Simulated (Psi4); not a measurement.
Single-point calculation of MoO₃ (part 1 of 2)

The run: single-point calculation of MoO₃, multiplicity 3, SMILES [O]=[Mo](=[O])=[O]. Method and program: OMP2/def2-SVPD, UHF (Psi4 1.11).

The run did not end well. The geometry is that of the parent species in another charge or spin state. The geometry comes from this level: PBE0-D4/def2-TZVP.

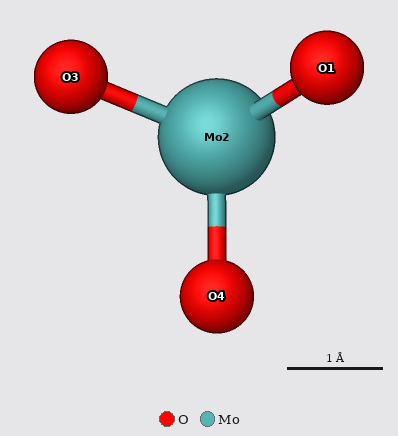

The input geometry (ball-and-stick view, seen at a tilt; atoms are numbered from 1 in the order of the input). Sticks mark near contacts.

Input file (job.in)
```
memory 1.6 GB

molecule molecule1 {
  0 3
  O     -0.968000    -0.149800     1.262500
  Mo    -0.138100    -0.336500    -0.200300
  O      1.507000    -0.607600     0.088800
  O     -0.345200     1.033600    -1.171400
  symmetry c1
  no_reorient
  no_com
}

set {
  basis def2-SVPD
  reference uhf
  puream true
  e_convergence 1e-09
  d_convergence 1e-08
  scf_type pk
  num_frozen_docc 3
  maxiter 100
}

energy_value, wavefunction = energy('omp2', return_wfn=True)
print_variables()
```

Hardware: 1 thread of AMD EPYC (Zen 3), 192 GiB of memory available, shared host.

Launch command:
```bash
psi4 -i job.in -o job.out -n 1
```

What the program printed
```
Psi4 1.11 release

   => Loading Basis Set <=

    Name: DEF2-SVPD
    Role: ORBITAL
    Keyword: BASIS

    !!!  WARNING: ECP capability is in beta. Please check occupations closely.  !!!

         ---------------------------------------------------------
                                   SCF
                              UHF Reference
                        1 Threads,   1525 MiB Core
         ---------------------------------------------------------

  ==> Geometry <==

    Molecular point group: c1
    Full point group: C1

    Geometry (in Angstrom), charge = 0, multiplicity = 3:

       Center              X                  Y                   Z               Mass
    ------------   -----------------  -----------------  -----------------  -----------------
         O           -0.968000000000    -0.149800000000     1.262500000000    15.994914619570
         MO          -0.138100000000    -0.336500000000    -0.200300000000    97.905404820000
         O            1.507000000000    -0.607600000000     0.088800000000    15.994914619570
         O           -0.345200000000     1.033600000000    -1.171400000000    15.994914619570

  Running in c1 symmetry.

  Rotational constants: A =      0.21265  B =      0.21247  C =      0.13659 [cm^-1]
  Rotational constants: A =   6374.96323  B =   6369.57424  C =   4094.71883 [MHz]
  Nuclear repulsion =  141.662163783728431

  Charge       = 0
  Multiplicity = 3
  Electrons    = 38
  Nalpha       = 20
  Nbeta        = 18

  ==> Algorithm <==

  SCF Algorithm Type is PK.
  DIIS enabled.
  MOM disabled.
  Fractional occupation disabled.
  Guess Type is SAD.
  Energy threshold   = 1.00e-09
  Density threshold  = 1.00e-08
  Integral threshold = 1.00e-12

  ==> Primary Basis <==

  Basis Set: DEF2-SVPD
    Blend: DEF2-SVPD
    Number of shells: 39
    Number of basis functions: 103
    Number of Cartesian functions: 114
    Spherical Harmonics?: true
    Max angular momentum: 3

  Core potential: DEF2-SVPD
    Number of shells: 4
    Number of ECP primitives: 14
    Number of ECP core electrons: 28
    Max angular momentum: 3

  ==> Integral Setup <==

  Using in-core PK algorithm.
   Calculation information:
      Number of atoms:                   4
      Number of AO shells:              39
      Number of primitives:             65
      Number of atomic orbitals:       114
      Number of basis functions:       103

      Integral cutoff                 1.00e-12
      Number of threads:                 1

  Performing in-core PK
  Using 28692092 doubles for integral storage.
  We computed 295821 shell quartets total.
  Whereas there are 304590 unique shell quartets.

  ==> DiskJK: Disk-Based J/K Matrices <==

    J tasked:                  Yes
    K tasked:                  Yes
    wK tasked:                  No
    Memory [MiB]:             1144
    Schwarz Cutoff:          1E-12

  Minimum eigenvalue in the overlap matrix is 9.1737065280E-04.
  Reciprocal condition number of the overlap matrix is 1.4170521979E-04.
    Using symmetric orthogonalization.

  ==> Pre-Iterations <==

  SCF Guess: Superposition of Atomic Densities via on-the-fly atomic UHF (no occupation information).

   -------------------------
    Irrep   Nso     Nmo
   -------------------------
     A        103     103
   -------------------------
    Total     103     103
   -------------------------

  ==> Iterations <==

                        Total Energy        Delta E     RMS |[F,P]|

   @UHF iter SAD:  -290.38982742447308   -2.90390e+02   0.00000e+00
   @UHF iter   1:  -291.12721470701024   -7.37387e-01   1.08476e-02 DIIS/ADIIS
   @UHF iter   2:  -290.48147014646224    6.45745e-01   1.76267e-02 DIIS/ADIIS
   @UHF iter   3:  -291.73339468877208   -1.25192e+00   1.60055e-03 DIIS/ADIIS
   @UHF iter   4:  -291.75760034323014   -2.42057e-02   1.24007e-03 DIIS/ADIIS
   @UHF iter   5:  -291.77422470103699   -1.66244e-02   7.07008e-04 DIIS/ADIIS
   @UHF iter   6:  -291.79168553019423   -1.74608e-02   5.15193e-04 DIIS/ADIIS
   @UHF iter   7:  -291.80632472226921   -1.46392e-02   4.37618e-04 DIIS/ADIIS
   @UHF iter   8:  -291.81514889476114   -8.82417e-03   3.99547e-04 DIIS/ADIIS
   @UHF iter   9:  -291.82558422532827   -1.04353e-02   3.63857e-04 DIIS/ADIIS
[... 37 lines of further cycles ...]
   @UHF iter  47:  -291.86281042373588   -2.37492e-10   4.35190e-08 DIIS
   @UHF iter  48:  -291.86281042387549   -1.39607e-10   3.93036e-08 DIIS
   @UHF iter  49:  -291.86281042398264   -1.07150e-10   3.64008e-08 DIIS
   @UHF iter  50:  -291.86281042409456   -1.11925e-10   3.23883e-08 DIIS
   @UHF iter  51:  -291.86281042424389   -1.49328e-10   2.83673e-08 DIIS
   @UHF iter  52:  -291.86281042442533   -1.81444e-10   2.24872e-08 DIIS
   @UHF iter  53:  -291.86281042454550   -1.20167e-10   1.70702e-08 DIIS
   @UHF iter  54:  -291.86281042459893   -5.34328e-11   1.33132e-08 DIIS
   @UHF iter  55:  -291.86281042462542   -2.64890e-11   1.07387e-08 DIIS
   @UHF iter  56:  -291.86281042463941   -1.39835e-11   8.91779e-09 DIIS
  Energy and wave function converged.

  ==> Post-Iterations <==

   @Spin Contamination Metric:   2.736517478E-01
   @S^2 Expected:                2.000000000E+00
   @S^2 Observed:                2.273651748E+00
   @S   Expected:                1.000000000E+00
   @S   Observed:                1.000000000E+00

    Orbital Energies [Eh]
    ---------------------

    Alpha Occupied:

       1A    -20.672446     2A    -20.672414     3A    -20.571647
       4A     -3.209011     5A     -2.069379     6A     -2.068928
       7A     -2.050430     8A     -1.359379     9A     -1.338601
      10A     -1.202050    11A     -0.744784    12A     -0.684788
      13A     -0.666561    14A     -0.653774    15A     -0.646936
      16A     -0.630683    17A     -0.528996    18A     -0.499860
      19A     -0.490970    20A     -0.393896

    Alpha Virtual:

      21A      0.030985    22A      0.039725    23A      0.059463
      24A      0.075800    25A      0.086450    26A      0.091274
      27A      0.135856    28A      0.139840    29A      0.161925
      30A      0.179285    31A      0.183807    32A      0.205590
      33A      0.205860    34A      0.215693    35A      0.231301
      36A      0.268709    37A      0.287862    38A      0.292268
      39A      0.304778    40A      0.317169    41A      0.324216
      42A      0.358545    43A      0.365751    44A      0.444124
      45A      0.477815    46A      0.502148    47A      0.510086
      48A      0.555084    49A      0.565764    50A      0.588931
      51A      0.611492    52A      0.642989    53A      0.658959
      54A      0.677214    55A      0.704174    56A      0.706351
      57A      0.726005    58A      0.733367    59A      0.765067
      60A      0.785544    61A      0.798965    62A      0.808350
      63A      0.816859    64A      0.838823    65A      0.856689
      66A      0.960103    67A      0.965038    68A      1.333707
      69A      1.393101    70A      1.405966    71A      1.529140
      72A      1.541110    73A      1.563590    74A      1.603217
      75A      1.697583    76A      1.723120    77A      1.735851
      78A      1.763628    79A      1.766280    80A      1.776363
      81A      1.798986    82A      1.800570    83A      1.819730
      84A      1.890838    85A      2.076736    86A      2.108394
      87A      2.306727    88A      3.048723    89A      3.057574
      90A      3.063629    91A      3.068316    92A      3.114043
      93A      3.171784    94A      3.178896    95A      3.200424
      96A      3.200654    97A      3.222002    98A      3.308232
      99A      3.337981   100A      3.362781   101A      3.401028
     102A      3.792021   103A     40.003670

    Beta Occupied:

       1A    -20.636663     2A    -20.636645     3A    -20.578428
       4A     -3.193844     5A     -2.075595     6A     -2.060716
       7A     -1.998165     8A     -1.234945     9A     -1.212661
      10A     -1.206574    11A     -0.649321    12A     -0.612615
      13A     -0.606429    14A     -0.603195    15A     -0.541903
      16A     -0.514818    17A     -0.493746    18A     -0.457244

    Beta Virtual:

      19A     -0.036666    20A     -0.005031    21A      0.054330
      22A      0.064815    23A      0.077995    24A      0.088691
      25A      0.090867    26A      0.102233    27A      0.152291
      28A      0.152783    29A      0.186725    30A      0.188301
      31A      0.197528    32A      0.212062    33A      0.219078
      34A      0.238314    35A      0.257736    36A      0.284462
      37A      0.291633    38A      0.295232    39A      0.316276
      40A      0.329575    41A      0.331655    42A      0.364411
      43A      0.370103    44A      0.461889    45A      0.486619
      46A      0.514567    47A      0.520065    48A      0.563709
      49A      0.571606    50A      0.620932    51A      0.634294
      52A      0.655298    53A      0.669611    54A      0.686752
      55A      0.711684    56A      0.712857    57A      0.738892
      58A      0.745120    59A      0.771643    60A      0.796369
      61A      0.803863    62A      0.821010    63A      0.821233
      64A      0.847712    65A      0.860893    66A      0.968124
      67A      0.976312    68A      1.410842    69A      1.422995
      70A      1.443873    71A      1.556828    72A      1.570449
      73A      1.593807    74A      1.622489    75A      1.710765
      76A      1.737739    77A      1.742788    78A      1.779488
      79A      1.784536    80A      1.800755    81A      1.810589
      82A      1.819814    83A      1.832202    84A      1.916709
      85A      2.104761    86A      2.118102    87A      2.317657
      88A      3.130351    89A      3.146643    90A      3.156318
      91A      3.157892    92A      3.177342    93A      3.188201
      94A      3.198159    95A      3.199776    96A      3.204310
      97A      3.284333    98A      3.304779    99A      3.366870
     100A      3.389021   101A      3.416403   102A      3.814139
     103A     40.005293

    Final Occupation by Irrep:
              A
    DOCC [    18 ]
    SOCC [     2 ]
    NA   [    20 ]
    NB   [    18 ]

  @UHF Final Energy:  -291.86281042463941

   => Energetics <=

    Nuclear Repulsion Energy =            141.6621637837284311
    One-Electron Energy =                -706.5809076323936324
    Two-Electron Energy =                 273.0559334240257385
    Total Energy =                       -291.8628104246394059

  UHF NO Occupations:
  HONO-2 :   18  A 1.8670511
  HONO-1 :   19  A 1.0000000
  HONO-0 :   20  A 1.0000000
  LUNO+0 :   21  A 0.1329489
  LUNO+1 :   22  A 0.0043831
  LUNO+2 :   23  A 0.0023457
  LUNO+3 :   24  A 0.0013403

Computation Completed

Properties will be evaluated at   0.000000,   0.000000,   0.000000 [a0]

Properties computed using the SCF density matrix

 Multipole Moments:

 ------------------------------------------------------------------------------------
     Multipole            Electronic (a.u.)      Nuclear  (a.u.)        Total (a.u.)
 ------------------------------------------------------------------------------------

 L = 1.  Multiply by 2.5417464519 to convert [e a0] to [Debye]
 Dipole X            :          0.7975115           -0.7237651            0.0737464
 Dipole Y            :          3.9105428           -4.7269609           -0.8164181
 Dipole Z            :          1.4085701           -2.5794762           -1.1709061
 Magnitude           :                                                    1.4293349
```

Timing: the Psi4 run behind this (4 atoms in its input) lasted 6.7 min of wall time on one thread of AMD EPYC 7R43 (Zen 3). The machine was shared, so the time is rough.
